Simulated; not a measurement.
# NaRh: a trial structure relaxed, part 2 of 3

Aim: relax NaRh from this start, FeO type (R-3m, No. 166), and see where it ends.

DFT PBE, scalar-relativistic, plane waves, PAW.

## 3. Rough relaxation on the coarse mesh

Contents of input.yaml:

```yaml
crystal:
  lattice:
    - [1.8428676349, 1.0639801251, 3.0548402504]
    - [-1.8428676349, 1.0639801251, 3.0548402504]
    - [0.0, -2.1279602503, 3.0548402504]
  atoms:
    - { symbol: Na, position: [0.0, 0.0, 0.0] }
    - { symbol: Rh, position: [0.5, 0.5, 0.5] }
basis:
  ecutwfc: 420
kpoints:
  mp_grid: { grid: [6, 6, 6] }
hamiltonian:
  xc: pbe
scf:
  occupations: { method: gaussian, width: 0.1 }
  lower_state_search: "off"
output:
  forces: true
  stress: true
  eigenvalues: true
relax:
  adjacent_minimum: "off"
  f_tol: 0.04
  max_steps: 70
  cell: { stress_tol: 0.4 }
```

On the command line:

```console
dft run input.yaml --threads 1 --pin off --max-ram 2560MiB --backend cpu --events-out ev --progress --plain --runs-dir out
```

Standard output:

```text
Warning: RAYON_NUM_THREADS=1 ignored (pool sized by the plan → 1); use --threads N
Engine: dft, aarch64-unknown-linux-gnu
Pseudopotentials: kind: paw
Pseudopotential: Na, paw, valence charge 9, recommended cutoff 420 eV (normal), Na.paw
Pseudopotential: Rh, paw, valence charge 17, recommended cutoff 420 eV (normal), Rh.paw
Functional definition: PBE
  parameter kappa = 0.804
  parameter beta = 0.06672455060314922
  exchange = pbe_x(kappa = kappa, mu = beta*pi^2/3)
  correlation = pbe_c(beta = beta)
Crystal: 2 atoms, lattice volume = 35.939 Å³
Basis set: ecut = 420 eV, 713 PW (Γ), exchange–correlation on 50×50×50 points (8 copies of the dense FFT grid, shifted against one another)
Bands: 17, of which v1, the nominal top of the filled ones, is band 13 counted from 1 (12 counted from 0)
Symmetry: 12 space group operations
Space group: R-3m (ITA 166), of the structure as read, at distance tolerance 3.3e-5 Å
k-points: 32 of 216
Non-local potential: Na, projectors of the file, l = 0: 3, l = 1: 2, l = 2: 1
Non-local potential: Rh, projectors of the file, l = 0: 3, l = 1: 2, l = 2: 2, l = 3: 1
PAW form: soft (Blöchl's): semilocal exchange-correlation on the pseudo side does not see the compensation charge
PAW one-centre angular grid: Na, 110 points (default); XC on 64 Gauss nodes
PAW one-centre angular grid: Rh, 590 points (default); XC on 64 Gauss nodes
Initial density: superposition of atomic densities (neutral atoms: chi_scale 0, normalization atom), corrected by the library's trained network
Initial wavefunctions: pseudopotential atomic-orbital guess
Functional: x = pbe(κ = 0.804, μ = 0.2195149727645171), c = pbe(β = 0.06672455060314922)
SCF iter   1: F=—  HF=-7886.756706 eV  |F-HF|=—  |Δ(HF+E_count)|=         —  Δρ=4.28e-3  dr2=8.06e-3  ethr=1.77e-3  ⟨swp⟩=5.2  Hψ=2352  notcnv=0
preconditioner: auto → Kerker (q_TF=auto, 2.585 Å⁻¹)  [metal: Δε(μ)=0.008 eV  Ē_g=14.640 eV  σ=0.100 eV  W_gap=0.04  n_scr=14 (ndim 8)  ℏωp=24.8 eV  f_vac=0.000  D(μ)=4.32/eV (n_scr^D=58)]
SCF iter   2: F=—  HF=-7886.756194 eV  |F-HF|=—  |Δ(HF+E_count)|=   5.12e-4  Δρ=1.22e-3  dr2=2.77e-4  ethr=3.10e-5  ⟨swp⟩=2.1  Hψ=914  notcnv=0
SCF iter   3: F=—  HF=-7886.756335 eV  |F-HF|=—  |Δ(HF+E_count)|=   1.41e-4  Δρ=7.01e-4  dr2=1.06e-4  ethr=1.06e-6  ⟨swp⟩=1.7  Hψ=589  notcnv=0
SCF iter   4: F=—  HF=-7886.756374 eV  |F-HF|=—  |Δ(HF+E_count)|=   3.81e-5  Δρ=9.56e-5  dr2=2.44e-6  ethr=4.08e-7  ⟨swp⟩=2.1  Hψ=730  notcnv=0
SCF iter   5: F=—  HF=-7886.756354 eV  |F-HF|=—  |Δ(HF+E_count)|=   1.93e-5  Δρ=3.63e-5  dr2=4.10e-7  ethr=9.40e-9  ⟨swp⟩=2.1  Hψ=879  notcnv=0
SCF iter   6: F=-7886.756354 eV  HF=-7886.756354 eV  |F-HF|=6.44e-9  |Δ(HF+E_count)|=   4.00e-8  Δρ=9.92e-6  dr2=2.79e-8  ethr=3.85e-10  ⟨swp⟩=4.8  Hψ=1983  notcnv=0
SCF 1 converged in 6 iterations: F = -7886.756354 eV  dr2 = 2.79e-8
relax step   1: F+E_penalty+E_count = -7886.75635415 eV  Δ(F+E_penalty+E_count) = +0.000e0 eV  max|allowed force component| = 1.722e-29 eV/Å  Δτ_max = 0.0000 Å  P = +5.327 GPa  Ω = 35.939 Å³  (6 SCF iters, dr2 threshold 1.00e-7 eV, accepted)
Crystal: 2 atoms, lattice volume = 38.261 Å³
Basis set: ecut = 420 eV, 737 PW (Γ), exchange–correlation on 50×50×50 points (8 copies of the dense FFT grid, shifted against one another)
Initial density: handed on by an earlier stage of this run
Initial wavefunctions: those handed on with the density
iter 1 solved again at ethr=6.13e-5 eV; its pass at ethr=3.10e-3 eV (dr2=1.59e-2 eV) is discarded
SCF iter   1: F=—  HF=-7886.812944 eV  |F-HF|=—  |Δ(HF+E_count)|=         —  Δρ=5.81e-3  dr2=1.62e-2  ethr=6.13e-5  ⟨swp⟩=1.0  Hψ=3271  notcnv=0
preconditioner: auto → Kerker (q_TF=auto, 2.558 Å⁻¹)  [metal: Δε(μ)=0.018 eV  Ē_g=14.304 eV  σ=0.100 eV  W_gap=0.10  n_scr=14 (ndim 8)  ℏωp=24.0 eV  f_vac=0.000  D(μ)=4.66/eV (n_scr^D=58)]
SCF iter   2: F=—  HF=-7886.809866 eV  |F-HF|=—  |Δ(HF+E_count)|=   3.08e-3  Δρ=1.85e-3  dr2=5.95e-4  ethr=6.13e-5  ⟨swp⟩=2.0  Hψ=686  notcnv=0
SCF iter   3: F=—  HF=-7886.809827 eV  |F-HF|=—  |Δ(HF+E_count)|=   3.85e-5  Δρ=1.01e-3  dr2=2.41e-4  ethr=2.29e-6  ⟨swp⟩=1.5  Hψ=618  notcnv=0
SCF iter   4: F=—  HF=-7886.809797 eV  |F-HF|=—  |Δ(HF+E_count)|=   3.07e-5  Δρ=3.56e-4  dr2=3.51e-5  ethr=9.26e-7  ⟨swp⟩=1.4  Hψ=556  notcnv=0
SCF iter   5: F=—  HF=-7886.809770 eV  |F-HF|=—  |Δ(HF+E_count)|=   2.63e-5  Δρ=7.53e-5  dr2=2.72e-6  ethr=1.35e-7  ⟨swp⟩=2.7  Hψ=866  notcnv=0
SCF iter   6: F=-7886.809770 eV  HF=-7886.809770 eV  |F-HF|=2.95e-8  |Δ(HF+E_count)|=   6.57e-7  Δρ=1.78e-5  dr2=1.38e-7  ethr=7.69e-10  ⟨swp⟩=3.2  Hψ=2289  notcnv=0
SCF 2 converged in 6 iterations: F = -7886.809770 eV  dr2 = 1.38e-7
relax step   2: F+E_penalty+E_count = -7886.80976960 eV  Δ(F+E_penalty+E_count) = -5.342e-2 eV  max|allowed force component| = 3.739e-30 eV/Å  Δτ_max = 0.0000 Å  P = +1.997 GPa  Ω = 38.261 Å³  energy of the carried Pulay correction = -4.948e-4 eV  (6 SCF iters, dr2 threshold 2.00e-7 eV, accepted)
Crystal: 2 atoms, lattice volume = 40.061 Å³
Basis set: ecut = 420 eV, 773 PW (Γ), exchange–correlation on 50×50×50 points (8 copies of the dense FFT grid, shifted against one another)
iter 1 solved again at ethr=5.04e-5 eV; its pass at ethr=3.10e-3 eV (dr2=1.31e-2 eV) is discarded
SCF iter   1: F=—  HF=-7886.835858 eV  |F-HF|=—  |Δ(HF+E_count)|=         —  Δρ=6.55e-3  dr2=1.28e-2  ethr=5.04e-5  ⟨swp⟩=1.8  Hψ=3182  notcnv=0
preconditioner: auto → Kerker (q_TF=auto, 2.539 Å⁻¹)  [metal: Δε(μ)=0.023 eV  Ē_g=14.109 eV  σ=0.100 eV  W_gap=0.13  n_scr=14 (ndim 8)  ℏωp=23.5 eV  f_vac=0.000  D(μ)=4.85/eV (n_scr^D=64)]
SCF iter   2: F=—  HF=-7886.833688 eV  |F-HF|=—  |Δ(HF+E_count)|=   2.17e-3  Δρ=1.97e-3  dr2=5.78e-4  ethr=4.94e-5  ⟨swp⟩=2.2  Hψ=674  notcnv=0
SCF iter   3: F=—  HF=-7886.833703 eV  |F-HF|=—  |Δ(HF+E_count)|=   1.42e-5  Δρ=1.05e-3  dr2=2.03e-4  ethr=2.22e-6  ⟨swp⟩=1.0  Hψ=544  notcnv=0
SCF iter   4: F=—  HF=-7886.833702 eV  |F-HF|=—  |Δ(HF+E_count)|=   7.44e-7  Δρ=2.60e-4  dr2=2.21e-5  ethr=7.81e-7  ⟨swp⟩=2.0  Hψ=676  notcnv=0
SCF iter   5: F=—  HF=-7886.833684 eV  |F-HF|=—  |Δ(HF+E_count)|=   1.78e-5  Δρ=9.73e-5  dr2=4.59e-6  ethr=8.50e-8  ⟨swp⟩=2.4  Hψ=906  notcnv=0
SCF iter   6: F=—  HF=-7886.833684 eV  |F-HF|=—  |Δ(HF+E_count)|=   1.78e-7  Δρ=2.37e-5  dr2=2.37e-7  ethr=1.77e-8  ⟨swp⟩=2.5  Hψ=751  notcnv=0
SCF iter   7: F=-7886.833684 eV  HF=-7886.833684 eV  |F-HF|=9.61e-9  |Δ(HF+E_count)|=   1.21e-8  Δρ=7.88e-6  dr2=2.26e-8  ethr=7.69e-10  ⟨swp⟩=4.3  Hψ=1772  notcnv=0
SCF 3 converged in 7 iterations: F = -7886.833684 eV  dr2 = 2.26e-8
relax step   3: F+E_penalty+E_count = -7886.83368380 eV  Δ(F+E_penalty+E_count) = -2.391e-2 eV  max|allowed force component| = 9.072e-30 eV/Å  Δτ_max = 0.0000 Å  P = -0.034 GPa  Ω = 40.061 Å³  energy of the carried Pulay correction = -8.510e-4 eV  (7 SCF iters, dr2 threshold 2.00e-7 eV, accepted)
[... from here on, the SCF cycles and remarks between the steps are left out ...]
relax step   4: F+E_penalty+E_count = -7886.87004255 eV  Δ(F+E_penalty+E_count) = -3.636e-2 eV  max|allowed force component| = 7.363e-29 eV/Å  Δτ_max = 0.0000 Å  P = -1.169 GPa  Ω = 40.865 Å³  energy of the carried Pulay correction = -9.949e-4 eV  (7 SCF iters, dr2 threshold 2.00e-7 eV, accepted)
relax step   5: F+E_penalty+E_count = -7886.93552272 eV  Δ(F+E_penalty+E_count) = -6.548e-2 eV  max|allowed force component| = 1.343e-28 eV/Å  Δτ_max = 0.0000 Å  P = -2.209 GPa  Ω = 40.976 Å³  energy of the carried Pulay correction = -1.001e-3 eV  (7 SCF iters, dr2 threshold 2.00e-7 eV, accepted)
relax step   6: F+E_penalty+E_count = -7887.03475624 eV  Δ(F+E_penalty+E_count) = -9.923e-2 eV  max|allowed force component| = 7.363e-30 eV/Å  Δτ_max = 0.0000 Å  P = -3.514 GPa  Ω = 40.426 Å³  energy of the carried Pulay correction = -8.766e-4 eV  (7 SCF iters, dr2 threshold 2.00e-7 eV, accepted)
relax step   7: F+E_penalty+E_count = -7887.17276073 eV  Δ(F+E_penalty+E_count) = -1.380e-1 eV  max|allowed force component| = 3.061e-28 eV/Å  Δτ_max = 0.0000 Å  P = -5.336 GPa  Ω = 39.182 Å³  energy of the carried Pulay correction = -6.100e-4 eV  (8 SCF iters, dr2 threshold 2.00e-7 eV, accepted)
relax step   8: F+E_penalty+E_count = -7887.35315345 eV  Δ(F+E_penalty+E_count) = -1.804e-1 eV  max|allowed force component| = 5.469e-29 eV/Å  Δτ_max = 0.0000 Å  P = -7.859 GPa  Ω = 37.149 Å³  energy of the carried Pulay correction = -1.666e-4 eV  (8 SCF iters, dr2 threshold 2.00e-7 eV, accepted)
relax step   9: F+E_penalty+E_count = -7887.41655438 eV  Δ(F+E_penalty+E_count) = -6.340e-2 eV  max|allowed force component| = 1.136e-28 eV/Å  Δτ_max = 0.0000 Å  P = +1.012 GPa  Ω = 33.667 Å³  energy of the carried Pulay correction = +6.069e-4 eV  (8 SCF iters, dr2 threshold 2.00e-7 eV, accepted)
relax step  10: F+E_penalty+E_count = -7887.63533235 eV  Δ(F+E_penalty+E_count) = -2.188e-1 eV  max|allowed force component| = 3.576e-29 eV/Å  Δτ_max = 0.0000 Å  P = +0.762 GPa  Ω = 31.538 Å³  energy of the carried Pulay correction = +1.145e-3 eV  (8 SCF iters, dr2 threshold 2.00e-7 eV, accepted)
relax step  11: F+E_penalty+E_count = -7887.73724963 eV  Δ(F+E_penalty+E_count) = -1.019e-1 eV  max|allowed force component| = 2.630e-31 eV/Å  Δτ_max = 0.0000 Å  P = +0.836 GPa  Ω = 29.461 Å³  energy of the carried Pulay correction = +1.703e-3 eV  (6 SCF iters, dr2 threshold 2.00e-7 eV, accepted)
relax step  12: F+E_penalty+E_count = -7887.73757055 eV  Δ(F+E_penalty+E_count) = -3.209e-4 eV  max|allowed force component| = 5.890e-29 eV/Å  Δτ_max = 0.0000 Å  P = -0.104 GPa  Ω = 29.626 Å³  energy of the carried Pulay correction = +1.659e-3 eV  (6 SCF iters, dr2 threshold 2.00e-7 eV, accepted)
relax step  13: F+E_penalty+E_count = -7888.09805808 eV  Δ(F+E_penalty+E_count) = -3.605e-1 eV  max|allowed force component| = 3.829e-28 eV/Å  Δτ_max = 0.0000 Å  P = +12.137 GPa  Ω = 29.626 Å³  stress off target by 3.48e1 GPa  SCF on the basis re-selected at this cell (its energy is not comparable with the rows above)  (7 SCF iters)
relax step  14: F+E_penalty+E_count = -7888.30773964 eV  Δ(F+E_penalty+E_count) = -2.097e-1 eV  max|allowed force component| = 1.599e-28 eV/Å  Δτ_max = 0.0000 Å  P = +8.897 GPa  Ω = 30.246 Å³  energy of the carried Pulay correction = -9.550e-5 eV  (6 SCF iters, dr2 threshold 2.00e-7 eV, accepted)
relax step  15: F+E_penalty+E_count = -7888.46953789 eV  Δ(F+E_penalty+E_count) = -1.618e-1 eV  max|allowed force component| = 8.415e-30 eV/Å  Δτ_max = 0.0000 Å  P = +6.507 GPa  Ω = 30.746 Å³  energy of the carried Pulay correction = -1.410e-4 eV  (6 SCF iters, dr2 threshold 2.00e-7 eV, accepted)
relax step  16: F+E_penalty+E_count = -7888.58528604 eV  Δ(F+E_penalty+E_count) = -1.157e-1 eV  max|allowed force component| = 3.261e-29 eV/Å  Δτ_max = 0.0000 Å  P = +4.743 GPa  Ω = 31.165 Å³  energy of the carried Pulay correction = -1.489e-4 eV  (6 SCF iters, dr2 threshold 2.00e-7 eV, accepted)
relax step  17: F+E_penalty+E_count = -7888.65178688 eV  Δ(F+E_penalty+E_count) = -6.650e-2 eV  max|allowed force component| = 2.104e-29 eV/Å  Δτ_max = 0.0000 Å  P = +2.218 GPa  Ω = 31.891 Å³  energy of the carried Pulay correction = -2.708e-4 eV  (6 SCF iters, dr2 threshold 2.00e-7 eV, accepted)
relax step  18: F+E_penalty+E_count = -7888.67203486 eV  Δ(F+E_penalty+E_count) = -2.025e-2 eV  max|allowed force component| = 1.190e-30 eV/Å  Δτ_max = 0.0000 Å  P = +0.370 GPa  Ω = 32.454 Å³  energy of the carried Pulay correction = -3.338e-4 eV  (6 SCF iters, dr2 threshold 2.00e-7 eV, accepted)
relax step  19: F+E_penalty+E_count = -7888.67216651 eV  Δ(F+E_penalty+E_count) = -1.316e-4 eV  max|allowed force component| = 4.207e-29 eV/Å  Δτ_max = 0.0000 Å  P = +0.028 GPa  Ω = 32.565 Å³  energy of the carried Pulay correction = -3.737e-4 eV  (6 SCF iters, dr2 threshold 2.00e-7 eV, accepted)
relax step  20: F+E_penalty+E_count = -7888.69186023 eV  Δ(F+E_penalty+E_count) = -1.969e-2 eV  max|allowed force component| = 2.524e-29 eV/Å  Δτ_max = 0.0000 Å  P = +1.079 GPa  Ω = 32.565 Å³  stress off target by 2.80e0 GPa  SCF on the basis re-selected at this cell (its energy is not comparable with the rows above)  (6 SCF iters)
relax step  21: F+E_penalty+E_count = -7888.69590589 eV  Δ(F+E_penalty+E_count) = -4.046e-3 eV  max|allowed force component| = 8.625e-29 eV/Å  Δτ_max = 0.0000 Å  P = +0.263 GPa  Ω = 32.923 Å³  energy of the carried Pulay correction = -9.449e-5 eV  (6 SCF iters, dr2 threshold 2.00e-7 eV, accepted)
relax step  22: F+E_penalty+E_count = -7888.69637267 eV  Δ(F+E_penalty+E_count) = -4.668e-4 eV  max|allowed force component| = 4.681e-28 eV/Å  Δτ_max = 0.0000 Å  P = +0.026 GPa  Ω = 33.037 Å³  energy of the carried Pulay correction = -1.247e-4 eV  (6 SCF iters, dr2 threshold 2.00e-7 eV, accepted)
iter 1 solved again at ethr=3.32e-8 eV; its pass at ethr=3.10e-3 eV (dr2=8.62e-6 eV) is discarded
SCF iter   1: F=—  HF=-7888.696072 eV  |F-HF|=—  |Δ(HF+E_count)|=         —  Δρ=3.92e-4  dr2=1.57e-6  ethr=3.32e-8  ⟨swp⟩=3.0  Hψ=3811  notcnv=0
preconditioner: auto → none  [metal: Δε(μ)=0.038 eV  Ē_g=15.870 eV  σ=0.100 eV  W_gap=0.21  n_scr=4 (ndim 8)  ℏωp=25.8 eV  f_vac=0.000  D(μ)=2.08/eV (n_scr^D=28)]
SCF iter   2: F=—  HF=-7888.696391 eV  |F-HF|=—  |Δ(HF+E_count)|=   3.19e-4  Δρ=1.96e-4  dr2=2.94e-7  ethr=6.06e-9  ⟨swp⟩=2.0  Hψ=717  notcnv=0
SCF iter   3: F=—  HF=-7888.696491 eV  |F-HF|=—  |Δ(HF+E_count)|=   9.96e-5  Δρ=5.40e-5  dr2=5.66e-8  ethr=1.13e-9  ⟨swp⟩=2.0  Hψ=717  notcnv=0
SCF iter   4: F=—  HF=-7888.696498 eV  |F-HF|=—  |Δ(HF+E_count)|=   7.57e-6  Δρ=1.50e-5  dr2=1.42e-8  ethr=2.18e-10  ⟨swp⟩=2.2  Hψ=763  notcnv=0
iter 5 did not close the SCF: its close was put off for the readings that it lacked (scf_convergence_deferred on its scf_iter line)
SCF iter   5: F=-7888.696499 eV  HF=-7888.696499 eV  |F-HF|=9.66e-9  |Δ(HF+E_count)|=   5.05e-7  Δρ=2.17e-6  dr2=6.43e-10  ethr=5.47e-11  ⟨swp⟩=2.2  Hψ=851  notcnv=0
SCF iter   6: F=-7888.696499 eV  HF=-7888.696499 eV  |F-HF|=3.82e-11  |Δ(HF+E_count)|=   1.01e-8  Δρ=2.02e-7  dr2=1.19e-11  ethr=2.47e-12  ⟨swp⟩=2.0  Hψ=1868  notcnv=0
SCF 23 converged in 6 iterations: F = -7888.696499 eV  dr2 = 1.19e-11
relax step  23: F+E_penalty+E_count = -7888.69649866 eV  Δ(F+E_penalty+E_count) = -1.260e-4 eV  max|allowed force component| = 3.287e-32 eV/Å  Δτ_max = 0.0000 Å  P = +0.017 GPa  Ω = 33.037 Å³  stress off target by 2.11e-1 GPa  SCF on the basis re-selected at this cell (its energy is not comparable with the rows above)  (6 SCF iters)
basis re-selected at this cell: Δ(F+E_penalty+E_count) = -1.260e-4 eV, ΔP = -0.010 GPa vs the last step (what re-selecting the basis moved, of the pressure what is left beyond the Pulay correction that the steps carried, after the strain that the cell walked since its last selection, with what the two solves' SCF thresholds leave and, on support functions, any second-order correction that the steps lacked; it is no measure of the basis error at this ecutwfc). This SCF's stress stands 2.11e-1 GPa from its target on what of the cell is left free (relax.cell.stress_tol is 4.00e-1 GPa) and its largest allowed force component is 3.29e-32 eV/Å (relax.f_tol is 4.00e-2 eV/Å): within both
SCF converged after 6 iterations
Free energy (F): -7888.696499 eV
Harris-Foulkes:  -7888.696499 eV  (|F-HF|=3.82e-11)
Internal energy: -7888.686090 eV  (E = F + TS)
E sigma→0 (E₀):  -7888.691294 eV
Entropy (-TS):   -0.010408 eV (-5.204 meV/atom)
Fermi energy:    11.724934 eV
--- Per-component energies (eV) ---
  E_band       = -395.100406
  E_kinetic    = 693.357756
  E_local      = -3299.499115  (includes V_loc(G=0)·N_el)
  E_nonlocal   = 471.886035
  E_hartree    = 1189.267075
  E_xc         = -260.324812
  E_vxc        = -327.830522  (∫ρ·V_xc dr)
  E_paw        = -3850.512427  (= ΣΔE_a)
  E_vpaw       = -311.549758  (= ΣTr[D̂ρ^β])
  E_aug_tail   = 0.000857  (compensation charges beyond the density's cutoff)
  E_ewald      = -2832.861459
  E_smearing   = -0.010408  (= −TS)
  E_closure    = 0.000000  (closes the sum)
  Σ components = -7888.696499   (vs F -7888.696499, Δ=0.00e0)
--- Forces (eV/Å), atoms counted from 1 ---
  atom   1  Na    -0.00000000     0.00000000     0.00000000
  atom   2  Rh     0.00000000     0.00000000     0.00000000
  max |Σ_I F_I| component: 6.57e-32 eV/Å
--- Stress (GPa, compression-positive) ---
       -0.080621       0.000000      -0.000000
        0.000000      -0.080621      -0.000000
        0.000000      -0.000000       0.211158
  P = ⅓ Tr σ = 0.0166 GPa (0.166 kbar)
--- Band table (eV; the first three rows and the last of 32) ---
  k-point 0: bands = ["-66.1489", "-40.6223", "-33.9595", "-33.9595", "-33.7135", "-12.4439", "-12.3911", "-12.3911", "6.1526", "8.3962", "9.8642", "9.8642", "11.8605", "11.8605", "12.5989", "15.9040", "28.5875"]
  k-point 1: bands = ["-66.1357", "-40.6075", "-34.0658", "-33.9852", "-33.6989", "-12.5031", "-12.4246", "-12.4144", "7.0389", "8.8423", "9.5705", "10.4128", "10.4803", "11.7119", "14.1992", "16.5596", "25.4630"]
  k-point 2: bands = ["-66.1093", "-40.5778", "-34.2750", "-34.0362", "-33.6695", "-12.7207", "-12.4609", "-12.3859", "7.8612", "9.1414", "9.7905", "10.9732", "11.4274", "11.9262", "15.8469", "18.3115", "20.5230"]
  k-point 31: bands = ["-66.1489", "-40.6226", "-33.9594", "-33.9594", "-33.7128", "-12.4512", "-12.3912", "-12.3912", "6.7400", "9.0518", "9.5731", "9.8664", "9.8664", "11.8708", "11.8708", "19.7712", "24.2271"]
--- Relaxed structure (20 steps of the walk, 20 accepted, 3 SCFs on fresh bases) ---
  F+E_penalty+E_count = -7888.69649866 eV   max|allowed force component| = 3.287e-32 eV/Å   (the final SCF, on the basis selected at the relaxed cell)
  cell:  # Å, volume = 33.0368 Å³
    - [1.3820086929314275, 0.7979030908591203, 4.993282947492896]
    - [-1.3820086929314275, 0.7979030908591203, 4.993282947492896]
    - [3.155463215405688e-33, -1.5958061817999671, 4.9932829474798375]
  atoms:
    - { symbol: Na, position: [7.628546035784023e-35, 7.735720059929558e-35, -4.5267380889152364e-35] }
    - { symbol: Rh, position: [0.5000000000000001, 0.5000000000000001, 0.5000000000000001] }
```

Wall time 36 s (1 thread of Arm Neoverse V1, shared host); peak memory 0.32 GiB.

Relaxation path:

```csv
step,energy from step 1 (eV/cell),largest force component (eV/Å),pressure (GPa),volume (Å³)
1,0.0000,0.0000,5.33,35.94
2,-0.0534,0.0000,2.00,38.26
3,-0.0773,0.0000,-0.03,40.06
4,-0.1137,0.0000,-1.17,40.86
5,-0.1792,0.0000,-2.21,40.98
6,-0.2784,0.0000,-3.51,40.43
7,-0.4164,0.0000,-5.34,39.18
8,-0.5968,0.0000,-7.86,37.15
9,-0.6602,0.0000,1.01,33.67
10,-0.8790,0.0000,0.76,31.54
11,-0.9809,0.0000,0.84,29.46
12,-0.9812,0.0000,-0.10,29.63
13,-1.3417,0.0000,12.14,29.63
14,-1.5514,0.0000,8.90,30.25
15,-1.7132,0.0000,6.51,30.75
16,-1.8289,0.0000,4.74,31.16
17,-1.8954,0.0000,2.22,31.89
18,-1.9157,0.0000,0.37,32.45
19,-1.9158,0.0000,0.03,32.57
20,-1.9355,0.0000,1.08,32.57
21,-1.9396,0.0000,0.26,32.92
22,-1.9400,0.0000,0.03,33.04
23,-1.9401,0.0000,0.02,33.04
```

Step 1 is the start. Steps 13, 20, 23 each repeat the geometry before them on a plane-wave basis chosen anew, so the energy can jump there without any move.

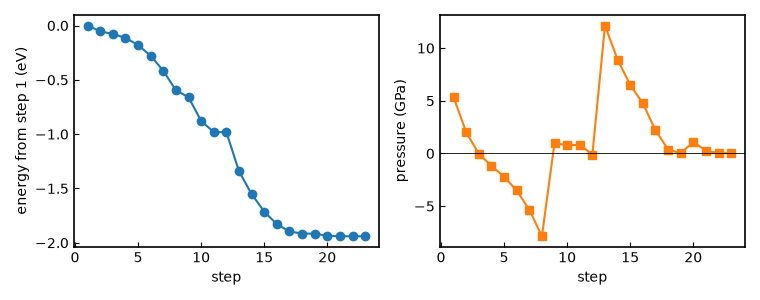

Energy and pressure along the relaxation.

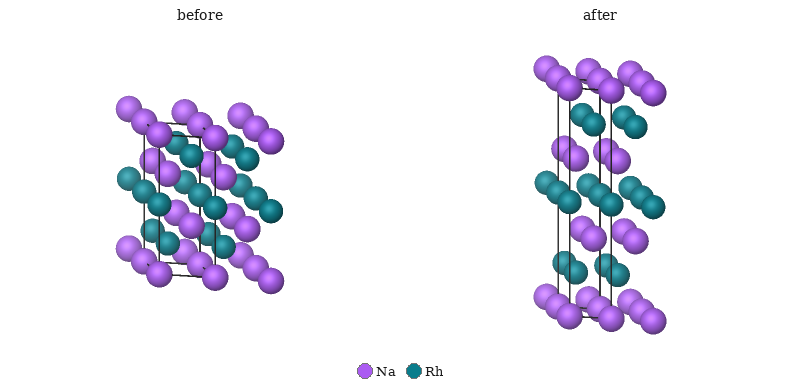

Before and after, at one scale.

Lengths and angles in the start's conventional setting:

|  | before | after | change |
| --- | --- | --- | --- |
| a (Å) | 3.686 | 2.764 | -25.0 % |
| b (Å) | 3.686 | 2.764 | -25.0 % |
| c (Å) | 9.165 | 14.980 | +63.5 % |
| volume (Å³/atom) | 17.97 | 16.52 | -8.1 % |
| shortest distance (Å) | 2.619 | 2.764 | +5.5 % |
| space group (0.01 Å) | R-3m | R-3m | same |

The run keeps the 12 symmetry operations of the start, so it could not have lowered the symmetry.

[end of part 2 of 3]
